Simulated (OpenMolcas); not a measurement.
# C2H3N (ethenimine): levels of theory compared

Aim: a comparison of 5 runs (HF/pcseg-1, TPSS/STO-3G, B3LYP/6-31G*, PBE0/def2-SVP, CPF/6-31++G**) of C2H3N (ethenimine). 

The results are computed with OpenMolcas 26.06.

4 further runs of the same task are left out: 1 that didn't finish, 3 set aside as unsound or not needed.

**1. The structure to begin with**

The species is C2H3N (6 atoms), meant as a singlet with charge 0. As SMILES, `C=C=N`. The shape is that of a GFN2-xTB optimisation.

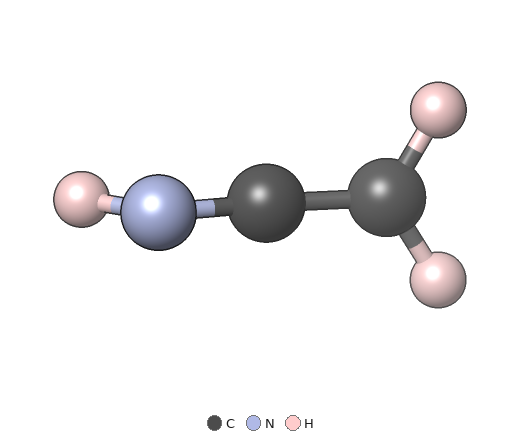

The structure, seen from a chosen angle (carbon dark grey, nitrogen light blue, hydrogen pink).

**2. Energy and gradient at HF/pcseg-1 (run 1)**

Input file run.input:

```
&GATEWAY
  BasLib=$CurrDir
  Coord
  6
  angstrom
  C       -0.747400      -0.027890      -0.624830
  C        0.203230       0.067980       0.247860
  N        0.983050       0.291740       1.148490
  H       -0.749950       0.579200      -1.510580
  H       -1.556520      -0.721230      -0.493090
  H        1.867590      -0.189800       1.232160
  Basis=pcseg-1
  Group=NoSym

&SEWARD

&SCF
  Thresholds=1e-10 1e-07 1e-07 1e-05
  PrOrbitals=1 1

&ALASKA
```

The basis set pcseg-1 is read from a file made from the Basis Set Exchange's data (not shown).

Started as:

```bash
$ export MOLCAS_MEM=1860
$ pymolcas run.input > run.log
```

The log of the run:

```text
--- Start Module: gateway ---
[...]
--- Stop Module: gateway /rc=_RC_ALL_IS_WELL_ ---
[...]
      Basis functions           57
[...]
--- Start Module: scf ---
[...]
       Convergence after  14 Iterations
[...]
::    Total SCF energy                               -131.8387871946
[...]
      Total spin, S                                     0.0000000000
[...]
      Total electronic charge=   22.000000
      Total            charge=   -0.000000
[...]
      Dipole Moment (debye):
      Origin of the operator (angstrom)=    0.1656    0.1032    0.2628
                   X=  6.3094E-01               Y= -1.1645E+00               Z= -9.8815E-01           Total=  1.6525E+00
      Quadrupole Moment (debye*angstrom):
[...]
--- Stop Module: scf /rc=_RC_ALL_IS_WELL_ ---
[...]
--- Start Module: alaska ---
[...]
 *              Molecular gradients               *
 **************************************************
  Irreducible representation: a
 ------------------------------------------------------------------------------------------
                              X                       Y                       Z
 ------------------------------------------------------------------------------------------
  C1                8.20065024574390E-03    3.41669456412558E-03    1.13644149278640E-02
  C2               -1.51261026288962E-02   -6.14456935643171E-03   -2.00564999343062E-02
  N3                2.82014493771232E-03    7.41780966620365E-04    3.19325508045942E-03
  H4               -3.12517872309770E-03   -1.84062105711247E-03    6.81628052277006E-04
  H5               -4.59016780010923E-04    2.57780616166325E-03   -2.84247259630110E-03
  H6                7.68950294855264E-03    1.24890872113825E-03    7.65967446999805E-03
 ------------------------------------------------------------------------------------------
--- Stop Module: alaska /rc=_RC_ALL_IS_WELL_ ---
[...]
```

It took 3.3 s on 1 thread of Arm Neoverse V1, shared host; peak memory 0.39 GiB.

**3. Energy and forces at TPSS/STO-3G (run 2)**

Input file struct.xyz:

```xyz
6

C     -0.747400    -0.027890    -0.624830
C      0.203230     0.067980     0.247860
N      0.983050     0.291740     1.148490
H     -0.749950     0.579200    -1.510580
H     -1.556520    -0.721230    -0.493090
H      1.867590    -0.189800     1.232160
```

Input file mol.input:

```
>>> EXPORT MOLCAS_PRINT=2
&GATEWAY
BASLIB = $CurrDir
COORD = struct.xyz
BASIS = STO-3G
GROUP = NoSym
&SEWARD
GRIDINPUT
Grid=UltraFine
End of Grid
&SCF
KSDFT = 2
1.0 MGGA_X_TPSS
1.0 MGGA_C_TPSS
THRESHOLDS = 1e-10 1e-07 1e-07 1e-05
PRORBITALS = 0
&ALASKA
```

The basis set STO-3G is read from a file made from the Basis Set Exchange's data (not shown).

Started as:

```bash
$ export MOLCAS_MEM=1860
$ pymolcas mol.input > mol.log
```

The log of the run:

```text
--- Start Module: gateway ---
[...]
--- Stop Module: gateway /rc=_RC_ALL_IS_WELL_ ---
[...]
      Basis functions           18
[...]
--- Start Module: scf ---
[...]
       Convergence after  13 Iterations
[...]
::    Total KS-DFT energy                            -131.0458232775
[...]
      Total spin, S                                     0.0000000000
[...]
      Total electronic charge=   22.000000
      Total            charge=   -0.000000
[...]
      Dipole Moment (debye):
      Origin of the operator (angstrom)=    0.1656    0.1032    0.2628
                   X=  8.8033E-01               Y= -9.3750E-01               Z= -5.0202E-01           Total=  1.3805E+00
      Quadrupole Moment (debye*angstrom):
[...]
--- Stop Module: scf /rc=_RC_ALL_IS_WELL_ ---
[...]
--- Start Module: alaska ---
[...]
 *              Molecular gradients               *
 **************************************************
  Irreducible representation: a
 ------------------------------------------------------------------------------------------
                              X                       Y                       Z
 ------------------------------------------------------------------------------------------
  C1                2.27777920345469E-02    1.67391812425166E-03    2.06150038396311E-02
  C2                2.08134554391305E-02    1.86178056341508E-02    3.98531365609420E-02
  N3               -1.11640574529357E-02   -5.34624159522266E-02   -7.69798727436122E-02
  H4                2.81382209819714E-04   -1.11674055473425E-02    1.69982062605509E-02
  H5                1.53649240881499E-02    1.32672335102231E-02   -2.19294401186476E-03
  H6               -4.80734963187284E-02    3.10708642309507E-02    1.70647009436864E-03
 ------------------------------------------------------------------------------------------
--- Stop Module: alaska /rc=_RC_ALL_IS_WELL_ ---
[...]
```

Wall time 9.6 s (1 thread of Arm Neoverse V1, shared host); peak memory 0.37 GiB.

Runs 3 to 4 aren't shown in full; the table further down has their settings and results.

**4. The energy at CPF/6-31++G(d,p) (spherical functions) (run 5)**

Input file mol.inp:

```
* C2H3N CPF
&gateway
baslib=$CurrDir
basisset
C.6-31ppGss....
C1 -0.747400 -0.027890 -0.624830 angstrom
C2 0.203230 0.067980 0.247860 angstrom
End of Basis
basisset
N.6-31ppGss....
N3 0.983050 0.291740 1.148490 angstrom
End of Basis
basisset
H.6-31ppGss....
H4 -0.749950 0.579200 -1.510580 angstrom
H5 -1.556520 -0.721230 -0.493090 angstrom
H6 1.867590 -0.189800 1.232160 angstrom
End of Basis
&seward
&scf
prorbitals=1 2
&motra
frozen=3
&guga
electrons=16
spin=1
inactive=8
active=0
ciall=1
&cpf
cpf
```

The basis set 6-31++G** is read from a file made from the Basis Set Exchange's data (not shown).

Started as:

```bash
$ export MOLCAS_MEM=1860
$ pymolcas mol.inp > mol.log
```

The log of the run:

```text
--- Start Module: gateway ---
[...]
--- Stop Module: gateway /rc=_RC_ALL_IS_WELL_ ---
[...]
      Basis functions           72
[...]
       Convergence after  12 Iterations
[...]
::    Total SCF energy                               -131.8830903996
[...]
      Total spin, S                                     0.0000000000
[...]
      *** WARNING: Default frozen orbitals is overwritten by user input.
      *** Default values:   3
[...]
--- Start Module: guga ---
[...]
--- Stop Module: guga /rc=_RC_ALL_IS_WELL_ ---
--- Start Module: cpf ---
[...]
      Active orbitals                            0       0
[...]
      Spin quantum number                      0.0
[...]
     FINAL CPF ENERGY         -132.33427810
     FINAL CORRELATION ENERGY   -0.45118770  REFERENCE ENERGY    -131.88309040
[...]
      Total electronic charge=   22.000000
      Total            charge=    0.000000
[...]
      Dipole Moment (debye):
      Origin of the operator (angstrom)=    0.1656    0.1032    0.2628
                   X=  7.7119E-01               Y= -1.0285E+00               Z= -7.0411E-01           Total=  1.4657E+00
      Quadrupole Moment (debye*angstrom):
[...]
--- Stop Module: cpf /rc=_RC_ALL_IS_WELL_ ---
[...]
```

Run time: 8.4 s. Hardware: 1 thread of Arm Neoverse V1, shared host; peak memory 0.42 GiB.

**5. The series**

```
run                                level  integration grid  Cartesian functions  energy (Eh)  dipole moment (D) of the reference  HOMO energy (eV)  LUMO energy (eV)  wall time
  1                           HF/pcseg-1                 –                   no  -131.838787                                1.65             -9.58              4.13      3.3 s
  2                          TPSS/STO-3G         UltraFine                   no  -131.045823                                1.38             -3.34              1.67      9.6 s
  3   B3LYP/6-31G* (Cartesian functions)         UltraFine                  yes  -132.708953                                1.48             -6.22              0.10       15 s
  4                        PBE0/def2-SVP         UltraFine                   no  -132.452355                                1.42             -6.64              0.15       14 s
  5  CPF/6-31++G** (spherical functions)                 –                   no  -132.334278                                1.66             -9.54              1.14      8.4 s
```

**6. Results**

| quantity | value |
| --- | --- |
| run 5: total energy | -132.33428 Eh |
| run 5: dipole moment (mean-field density) | 1.66 D |
| run 5: HOMO energy (Hartree–Fock orbitals) | -9.54 eV |
| run 5: LUMO energy (Hartree–Fock orbitals) | 1.14 eV |
| run 5: HOMO–LUMO gap (Hartree–Fock orbitals) | 10.68 eV |
| run 5: correlation energy (3 core orbitals frozen) | -451.2 mEh |

In words: Over runs 1, 2, 3, 4 the dipole moment (its size) runs from 1.38 D (TPSS/STO-3G) to 1.65 D (HF/pcseg-1). The two ends differ in method and basis. Over runs 1, 2, 3, 4 the HOMO–LUMO gap runs from 5.00 eV (TPSS/STO-3G) to 13.71 eV (HF/pcseg-1). Totals of different functionals can't be ranked against each other. In run 2 the basis is minimal, so the values are rough. All runs together took 50 s, the longest 15 s.
